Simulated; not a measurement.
**Run report: BNH$_{2}$F$_{2}$, molecular dynamics (part 1 of 4)**

BNH$_{2}$F$_{2}$, computed with RKS PBE-D4/def2-SVP.

It belongs to a series of runs on one base structure; here: dynamics from the last frame of an earlier run. Figures and captions count atoms from 1; the log counts them from 0 in places.

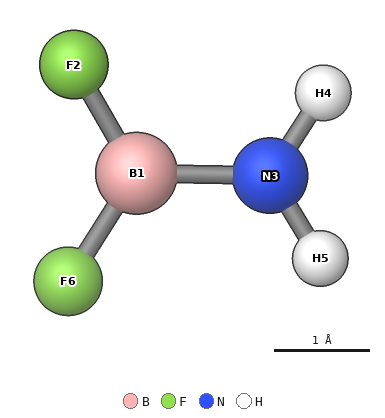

*The starting structure (ball-and-stick view, seen on its broad side; atoms are numbered from 1 in the order of the input).*

Bond lengths as drawn: B–F 1.32 to 1.35 Å, B–N 1.41 Å and H–N 1.02 to 1.04 Å.

### Input file
```yaml
crystal:
  periodic: [false, false, false]
  atoms:
    - { symbol: B, position_ang: [0.067092, -0.003039, -0.034474] }
    - { symbol: F, position_ang: [-0.043929, -0.613742, 1.13528] }
    - { symbol: "N", position_ang: [1.285233, -0.007229, -0.736346] }
    - { symbol: H, position_ang: [2.166137, -0.338053, -0.297423] }
    - { symbol: H, position_ang: [1.369712, 0.370614, -1.68107] }
    - { symbol: F, position_ang: [-1.023571, 0.618983, -0.529097] }
basis:
  gaussian: { orbitals: def2-SVP }
hamiltonian:
  xc: pbe
  dispersion: d4
md:
  timestep: 0.5
  n_steps: 250
  ensemble: nve
  temperature: 500.0
  initial_velocities: maxwell_boltzmann
  seed: 964549
```

Command:
```bash
dft run input.yaml --threads 1 --pin off --max-ram 2048MiB --backend cpu --events-out ev --progress --plain --runs-dir out
```

### What the program printed
```
Engine: dft, aarch64-unknown-linux-gnu
Functional definition: PBE
  parameter kappa = 0.804
  parameter beta = 0.06672455060314922
  exchange = pbe_x(kappa = kappa, mu = beta*pi^2/3)
  correlation = pbe_c(beta = beta)
738 factors; their error is unknown
mean field evaluation 1: about -7616.0137 eV, gradient 6.3e1 eV
mean field evaluation 2: about -7600.3939 eV, gradient 1.0e2 eV
mean field evaluation 4: about -7623.2659 eV, gradient 6.4e0 eV
mean field evaluation 8: about -7623.3237 eV, gradient 1.3e-1 eV
mean field evaluation 16: about -7623.2870 eV, gradient 4.5e-5 eV
mean field -7623.28701259 eV, -280.1506304632 hartree, gradient 4.5e-5 eV, S^2 0.000000; 0 other end points of the search recorded, 0 dependent functions left out
the calculation of the forces begins
reference -7623.28704008 eV, -280.1506314732 hartree; 16, 16 occupied and 50, 50 virtual orbitals, 738 factors
md step     0: t =     0.00 fs  T =   500.0 K  F+E_penalty+E_count = -7623.35541796 eV  E_kin = 0.258520 eV  conserved = -7623.09689796 eV  (25 SCF iters)
these checks for a lower state are left out or cut short: starts, cluster_reference, orbital_swaps, neighbouring_geometries, increment
738 factors; their error is unknown
mean field -7623.28624709 eV, -280.1506023314 hartree, gradient 1.6e-5 eV, S^2 0.000000; 0 other end points of the search recorded, 0 dependent functions left out
the calculation of the forces begins
reference -7623.28627460 eV, -280.1506033425 hartree; 16, 16 occupied and 50, 50 virtual orbitals, 738 factors
md step     1: t =     0.50 fs  T =   498.6 K  F+E_penalty+E_count = -7623.35466508 eV  E_kin = 0.257808 eV  conserved = -7623.09685745 eV  (27 SCF iters, 3 dispersion substeps)
[... from here on the SCF iterations and repeated set-up lines of each step are left out, up to the last step ...]
md step     2: t =     1.00 fs  T =   492.6 K  F+E_penalty+E_count = -7623.35154309 eV  E_kin = 0.254708 eV  conserved = -7623.09683463 eV  (27 SCF iters, 3 dispersion substeps)
md step     3: t =     1.50 fs  T =   482.8 K  F+E_penalty+E_count = -7623.34644002 eV  E_kin = 0.249605 eV  conserved = -7623.09683504 eV  (27 SCF iters, 3 dispersion substeps)
md step     4: t =     2.00 fs  T =   469.0 K  F+E_penalty+E_count = -7623.33936075 eV  E_kin = 0.242506 eV  conserved = -7623.09685431 eV  (27 SCF iters, 3 dispersion substeps)
md step     5: t =     2.50 fs  T =   450.9 K  F+E_penalty+E_count = -7623.33000359 eV  E_kin = 0.233127 eV  conserved = -7623.09687661 eV  (27 SCF iters, 3 dispersion substeps)
md step     6: t =     3.00 fs  T =   427.7 K  F+E_penalty+E_count = -7623.31801859 eV  E_kin = 0.221141 eV  conserved = -7623.09687710 eV  (27 SCF iters, 3 dispersion substeps)
md step     7: t =     3.50 fs  T =   399.5 K  F+E_penalty+E_count = -7623.30340027 eV  E_kin = 0.206569 eV  conserved = -7623.09683146 eV  (27 SCF iters, 3 dispersion substeps)
md step     8: t =     4.00 fs  T =   367.7 K  F+E_penalty+E_count = -7623.28686080 eV  E_kin = 0.190130 eV  conserved = -7623.09673118 eV  (27 SCF iters, 3 dispersion substeps)
md step     9: t =     4.50 fs  T =   335.3 K  F+E_penalty+E_count = -7623.26995059 eV  E_kin = 0.173354 eV  conserved = -7623.09659614 eV  (27 SCF iters, 3 dispersion substeps)
md step    10: t =     5.00 fs  T =   306.1 K  F+E_penalty+E_count = -7623.25474817 eV  E_kin = 0.158277 eV  conserved = -7623.09647133 eV  (27 SCF iters, 3 dispersion substeps)
md step    11: t =     5.50 fs  T =   283.9 K  F+E_penalty+E_count = -7623.24317553 eV  E_kin = 0.146771 eV  conserved = -7623.09640485 eV  (28 SCF iters, 3 dispersion substeps)
md step    12: t =     6.00 fs  T =   270.5 K  F+E_penalty+E_count = -7623.23627314 eV  E_kin = 0.139854 eV  conserved = -7623.09641939 eV  (28 SCF iters, 3 dispersion substeps)
md step    13: t =     6.50 fs  T =   265.7 K  F+E_penalty+E_count = -7623.23385461 eV  E_kin = 0.137355 eV  conserved = -7623.09649935 eV  (28 SCF iters, 3 dispersion substeps)
md step    14: t =     7.00 fs  T =   267.2 K  F+E_penalty+E_count = -7623.23473263 eV  E_kin = 0.138129 eV  conserved = -7623.09660328 eV  (28 SCF iters, 3 dispersion substeps)
md step    15: t =     7.50 fs  T =   272.0 K  F+E_penalty+E_count = -7623.23733771 eV  E_kin = 0.140648 eV  conserved = -7623.09669002 eV  (28 SCF iters, 3 dispersion substeps)
md step    16: t =     8.00 fs  T =   277.7 K  F+E_penalty+E_count = -7623.24034518 eV  E_kin = 0.143607 eV  conserved = -7623.09673842 eV  (28 SCF iters, 3 dispersion substeps)
md step    17: t =     8.50 fs  T =   282.9 K  F+E_penalty+E_count = -7623.24300993 eV  E_kin = 0.146259 eV  conserved = -7623.09675061 eV  (28 SCF iters, 3 dispersion substeps)
md step    18: t =     9.00 fs  T =   287.0 K  F+E_penalty+E_count = -7623.24514536 eV  E_kin = 0.148402 eV  conserved = -7623.09674310 eV  (27 SCF iters, 3 dispersion substeps)
md step    19: t =     9.50 fs  T =   290.4 K  F+E_penalty+E_count = -7623.24686964 eV  E_kin = 0.150133 eV  conserved = -7623.09673641 eV  (28 SCF iters, 3 dispersion substeps)
md step    20: t =    10.00 fs  T =   293.1 K  F+E_penalty+E_count = -7623.24828729 eV  E_kin = 0.151541 eV  conserved = -7623.09674629 eV  (28 SCF iters, 3 dispersion substeps)
md step    21: t =    10.50 fs  T =   294.9 K  F+E_penalty+E_count = -7623.24923674 eV  E_kin = 0.152457 eV  conserved = -7623.09677952 eV  (28 SCF iters, 3 dispersion substeps)
md step    22: t =    11.00 fs  T =   294.6 K  F+E_penalty+E_count = -7623.24917468 eV  E_kin = 0.152341 eV  conserved = -7623.09683326 eV  (28 SCF iters, 3 dispersion substeps)
md step    23: t =    11.50 fs  T =   290.8 K  F+E_penalty+E_count = -7623.24722887 eV  E_kin = 0.150336 eV  conserved = -7623.09689302 eV  (28 SCF iters, 3 dispersion substeps)
md step    24: t =    12.00 fs  T =   281.4 K  F+E_penalty+E_count = -7623.24243700 eV  E_kin = 0.145503 eV  conserved = -7623.09693417 eV  (27 SCF iters, 3 dispersion substeps)
md step    25: t =    12.50 fs  T =   265.4 K  F+E_penalty+E_count = -7623.23414213 eV  E_kin = 0.137214 eV  conserved = -7623.09692846 eV  (28 SCF iters, 3 dispersion substeps)
md step    26: t =    13.00 fs  T =   242.9 K  F+E_penalty+E_count = -7623.22243405 eV  E_kin = 0.125577 eV  conserved = -7623.09685697 eV  (28 SCF iters, 3 dispersion substeps)
md step    27: t =    13.50 fs  T =   216.0 K  F+E_penalty+E_count = -7623.20843137 eV  E_kin = 0.111706 eV  conserved = -7623.09672500 eV  (27 SCF iters, 3 dispersion substeps)
md step    28: t =    14.00 fs  T =   188.8 K  F+E_penalty+E_count = -7623.19418086 eV  E_kin = 0.097611 eV  conserved = -7623.09656946 eV  (27 SCF iters, 3 dispersion substeps)
md step    29: t =    14.50 fs  T =   165.6 K  F+E_penalty+E_count = -7623.18208770 eV  E_kin = 0.085643 eV  conserved = -7623.09644488 eV  (28 SCF iters, 3 dispersion substeps)
md step    30: t =    15.00 fs  T =   150.3 K  F+E_penalty+E_count = -7623.17408089 eV  E_kin = 0.077686 eV  conserved = -7623.09639506 eV  (28 SCF iters, 3 dispersion substeps)
md step    31: t =    15.50 fs  T =   144.1 K  F+E_penalty+E_count = -7623.17094302 eV  E_kin = 0.074515 eV  conserved = -7623.09642807 eV  (27 SCF iters, 3 dispersion substeps)
md step    32: t =    16.00 fs  T =   146.4 K  F+E_penalty+E_count = -7623.17218378 eV  E_kin = 0.075671 eV  conserved = -7623.09651299 eV  (28 SCF iters, 3 dispersion substeps)
md step    33: t =    16.50 fs  T =   154.5 K  F+E_penalty+E_count = -7623.17650056 eV  E_kin = 0.079898 eV  conserved = -7623.09660215 eV  (28 SCF iters, 3 dispersion substeps)
md step    34: t =    17.00 fs  T =   166.0 K  F+E_penalty+E_count = -7623.18250369 eV  E_kin = 0.085845 eV  conserved = -7623.09665825 eV  (28 SCF iters, 3 dispersion substeps)
md step    35: t =    17.50 fs  T =   179.1 K  F+E_penalty+E_count = -7623.18929132 eV  E_kin = 0.092621 eV  conserved = -7623.09667029 eV  (28 SCF iters, 3 dispersion substeps)
md step    36: t =    18.00 fs  T =   193.4 K  F+E_penalty+E_count = -7623.19663404 eV  E_kin = 0.099983 eV  conserved = -7623.09665144 eV  (28 SCF iters, 3 dispersion substeps)
md step    37: t =    18.50 fs  T =   209.2 K  F+E_penalty+E_count = -7623.20478888 eV  E_kin = 0.108163 eV  conserved = -7623.09662625 eV  (28 SCF iters, 3 dispersion substeps)
md step    38: t =    19.00 fs  T =   227.3 K  F+E_penalty+E_count = -7623.21411713 eV  E_kin = 0.117498 eV  conserved = -7623.09661960 eV  (27 SCF iters, 3 dispersion substeps)
md step    39: t =    19.50 fs  T =   247.6 K  F+E_penalty+E_count = -7623.22469048 eV  E_kin = 0.128042 eV  conserved = -7623.09664828 eV  (28 SCF iters, 3 dispersion substeps)
md step    40: t =    20.00 fs  T =   269.4 K  F+E_penalty+E_count = -7623.23602321 eV  E_kin = 0.139307 eV  conserved = -7623.09671631 eV  (28 SCF iters, 3 dispersion substeps)
md step    41: t =    20.50 fs  T =   290.5 K  F+E_penalty+E_count = -7623.24701172 eV  E_kin = 0.150199 eV  conserved = -7623.09681252 eV  (28 SCF iters, 3 dispersion substeps)
md step    42: t =    21.00 fs  T =   307.9 K  F+E_penalty+E_count = -7623.25611931 eV  E_kin = 0.159208 eV  conserved = -7623.09691104 eV  (28 SCF iters, 3 dispersion substeps)
md step    43: t =    21.50 fs  T =   318.8 K  F+E_penalty+E_count = -7623.26179116 eV  E_kin = 0.164814 eV  conserved = -7623.09697687 eV  (28 SCF iters, 3 dispersion substeps)
md step    44: t =    22.00 fs  T =   321.1 K  F+E_penalty+E_count = -7623.26300105 eV  E_kin = 0.166022 eV  conserved = -7623.09697933 eV  (28 SCF iters, 3 dispersion substeps)
md step    45: t =    22.50 fs  T =   314.9 K  F+E_penalty+E_count = -7623.25972370 eV  E_kin = 0.162816 eV  conserved = -7623.09690799 eV  (28 SCF iters, 3 dispersion substeps)
md step    46: t =    23.00 fs  T =   302.3 K  F+E_penalty+E_count = -7623.25307464 eV  E_kin = 0.156289 eV  conserved = -7623.09678574 eV  (28 SCF iters, 3 dispersion substeps)
md step    47: t =    23.50 fs  T =   286.8 K  F+E_penalty+E_count = -7623.24493924 eV  E_kin = 0.148275 eV  conserved = -7623.09666450 eV  (28 SCF iters, 3 dispersion substeps)
md step    48: t =    24.00 fs  T =   271.9 K  F+E_penalty+E_count = -7623.23717902 eV  E_kin = 0.140581 eV  conserved = -7623.09659800 eV  (28 SCF iters, 3 dispersion substeps)
md step    49: t =    24.50 fs  T =   259.6 K  F+E_penalty+E_count = -7623.23081969 eV  E_kin = 0.134211 eV  conserved = -7623.09660907 eV  (28 SCF iters, 3 dispersion substeps)
md step    50: t =    25.00 fs  T =   249.6 K  F+E_penalty+E_count = -7623.22570946 eV  E_kin = 0.129035 eV  conserved = -7623.09667496 eV  (28 SCF iters, 3 dispersion substeps)
md step    51: t =    25.50 fs  T =   240.1 K  F+E_penalty+E_count = -7623.22085977 eV  E_kin = 0.124116 eV  conserved = -7623.09674420 eV  (28 SCF iters, 3 dispersion substeps)
md step    52: t =    26.00 fs  T =   229.1 K  F+E_penalty+E_count = -7623.21522613 eV  E_kin = 0.118458 eV  conserved = -7623.09676850 eV  (28 SCF iters, 3 dispersion substeps)
md step    53: t =    26.50 fs  T =   216.1 K  F+E_penalty+E_count = -7623.20844274 eV  E_kin = 0.111714 eV  conserved = -7623.09672901 eV  (28 SCF iters, 3 dispersion substeps)
md step    54: t =    27.00 fs  T =   202.1 K  F+E_penalty+E_count = -7623.20112696 eV  E_kin = 0.104488 eV  conserved = -7623.09663906 eV  (28 SCF iters, 3 dispersion substeps)
md step    55: t =    27.50 fs  T =   189.8 K  F+E_penalty+E_count = -7623.19468584 eV  E_kin = 0.098154 eV  conserved = -7623.09653221 eV  (28 SCF iters, 3 dispersion substeps)
md step    56: t =    28.00 fs  T =   182.5 K  F+E_penalty+E_count = -7623.19079815 eV  E_kin = 0.094352 eV  conserved = -7623.09644594 eV  (28 SCF iters, 3 dispersion substeps)
md step    57: t =    28.50 fs  T =   182.6 K  F+E_penalty+E_count = -7623.19082326 eV  E_kin = 0.094414 eV  conserved = -7623.09640900 eV  (28 SCF iters, 3 dispersion substeps)
md step    58: t =    29.00 fs  T =   191.3 K  F+E_penalty+E_count = -7623.19534176 eV  E_kin = 0.098908 eV  conserved = -7623.09643423 eV  (27 SCF iters, 3 dispersion substeps)
md step    59: t =    29.50 fs  T =   207.8 K  F+E_penalty+E_count = -7623.20394991 eV  E_kin = 0.107434 eV  conserved = -7623.09651574 eV  (28 SCF iters, 3 dispersion substeps)
md step    60: t =    30.00 fs  T =   229.6 K  F+E_penalty+E_count = -7623.21535717 eV  E_kin = 0.118728 eV  conserved = -7623.09662959 eV  (28 SCF iters, 3 dispersion substeps)
md step    61: t =    30.50 fs  T =   253.4 K  F+E_penalty+E_count = -7623.22777299 eV  E_kin = 0.131034 eV  conserved = -7623.09673880 eV  (28 SCF iters, 3 dispersion substeps)
md step    62: t =    31.00 fs  T =   276.0 K  F+E_penalty+E_count = -7623.23949474 eV  E_kin = 0.142690 eV  conserved = -7623.09680429 eV  (28 SCF iters, 3 dispersion substeps)
md step    63: t =    31.50 fs  T =   295.4 K  F+E_penalty+E_count = -7623.24951583 eV  E_kin = 0.152714 eV  conserved = -7623.09680148 eV  (28 SCF iters, 3 dispersion substeps)
md step    64: t =    32.00 fs  T =   311.7 K  F+E_penalty+E_count = -7623.25789371 eV  E_kin = 0.161157 eV  conserved = -7623.09673663 eV  (28 SCF iters, 3 dispersion substeps)
md step    65: t =    32.50 fs  T =   326.8 K  F+E_penalty+E_count = -7623.26563537 eV  E_kin = 0.168984 eV  conserved = -7623.09665103 eV  (28 SCF iters, 3 dispersion substeps)
md step    66: t =    33.00 fs  T =   343.2 K  F+E_penalty+E_count = -7623.27405430 eV  E_kin = 0.177451 eV  conserved = -7623.09660294 eV  (28 SCF iters, 3 dispersion substeps)
md step    67: t =    33.50 fs  T =   362.2 K  F+E_penalty+E_count = -7623.28388483 eV  E_kin = 0.187252 eV  conserved = -7623.09663272 eV  (27 SCF iters, 3 dispersion substeps)
md step    68: t =    34.00 fs  T =   382.8 K  F+E_penalty+E_count = -7623.29467629 eV  E_kin = 0.197941 eV  conserved = -7623.09673549 eV  (28 SCF iters, 3 dispersion substeps)
md step    69: t =    34.50 fs  T =   402.3 K  F+E_penalty+E_count = -7623.30487143 eV  E_kin = 0.208008 eV  conserved = -7623.09686359 eV  (27 SCF iters, 3 dispersion substeps)
md step    70: t =    35.00 fs  T =   416.9 K  F+E_penalty+E_count = -7623.31253079 eV  E_kin = 0.215575 eV  conserved = -7623.09695598 eV  (28 SCF iters, 3 dispersion substeps)
md step    71: t =    35.50 fs  T =   424.1 K  F+E_penalty+E_count = -7623.31625592 eV  E_kin = 0.219282 eV  conserved = -7623.09697442 eV  (28 SCF iters, 3 dispersion substeps)
md step    72: t =    36.00 fs  T =   423.3 K  F+E_penalty+E_count = -7623.31579385 eV  E_kin = 0.218878 eV  conserved = -7623.09691632 eV  (28 SCF iters, 3 dispersion substeps)
md step    73: t =    36.50 fs  T =   416.4 K  F+E_penalty+E_count = -7623.31208828 eV  E_kin = 0.215279 eV  conserved = -7623.09680940 eV  (28 SCF iters, 3 dispersion substeps)
md step    74: t =    37.00 fs  T =   406.5 K  F+E_penalty+E_count = -7623.30685620 eV  E_kin = 0.210162 eV  conserved = -7623.09669456 eV  (28 SCF iters, 3 dispersion substeps)
md step    75: t =    37.50 fs  T =   397.1 K  F+E_penalty+E_count = -7623.30194449 eV  E_kin = 0.205335 eV  conserved = -7623.09660987 eV  (28 SCF iters, 3 dispersion substeps)
md step    76: t =    38.00 fs  T =   391.0 K  F+E_penalty+E_count = -7623.29872067 eV  E_kin = 0.202141 eV  conserved = -7623.09658009 eV  (28 SCF iters, 3 dispersion substeps)
md step    77: t =    38.50 fs  T =   388.9 K  F+E_penalty+E_count = -7623.29767205 eV  E_kin = 0.201061 eV  conserved = -7623.09661149 eV  (28 SCF iters, 3 dispersion substeps)
md step    78: t =    39.00 fs  T =   389.9 K  F+E_penalty+E_count = -7623.29830237 eV  E_kin = 0.201612 eV  conserved = -7623.09669067 eV  (26 SCF iters, 3 dispersion substeps)
md step    79: t =    39.50 fs  T =   391.8 K  F+E_penalty+E_count = -7623.29934525 eV  E_kin = 0.202558 eV  conserved = -7623.09678768 eV  (27 SCF iters, 3 dispersion substeps)
md step    80: t =    40.00 fs  T =   391.4 K  F+E_penalty+E_count = -7623.29924396 eV  E_kin = 0.202380 eV  conserved = -7623.09686362 eV  (27 SCF iters, 3 dispersion substeps)
md step    81: t =    40.50 fs  T =   386.6 K  F+E_penalty+E_count = -7623.29676434 eV  E_kin = 0.199880 eV  conserved = -7623.09688480 eV  (27 SCF iters, 3 dispersion substeps)
md step    82: t =    41.00 fs  T =   376.5 K  F+E_penalty+E_count = -7623.29151915 eV  E_kin = 0.194680 eV  conserved = -7623.09683930 eV  (28 SCF iters, 3 dispersion substeps)
md step    83: t =    41.50 fs  T =   362.5 K  F+E_penalty+E_count = -7623.28415008 eV  E_kin = 0.187403 eV  conserved = -7623.09674743 eV  (28 SCF iters, 3 dispersion substeps)
md step    84: t =    42.00 fs  T =   346.9 K  F+E_penalty+E_count = -7623.27601584 eV  E_kin = 0.179360 eV  conserved = -7623.09665561 eV  (28 SCF iters, 3 dispersion substeps)
```

The PBE-D4/def2-SVP dynamics run behind this (6 atoms in its input) took 8.1 min on one thread of Arm Neoverse N1, with a peak memory of 0.11 GiB. The host was shared, and the program was a development build.
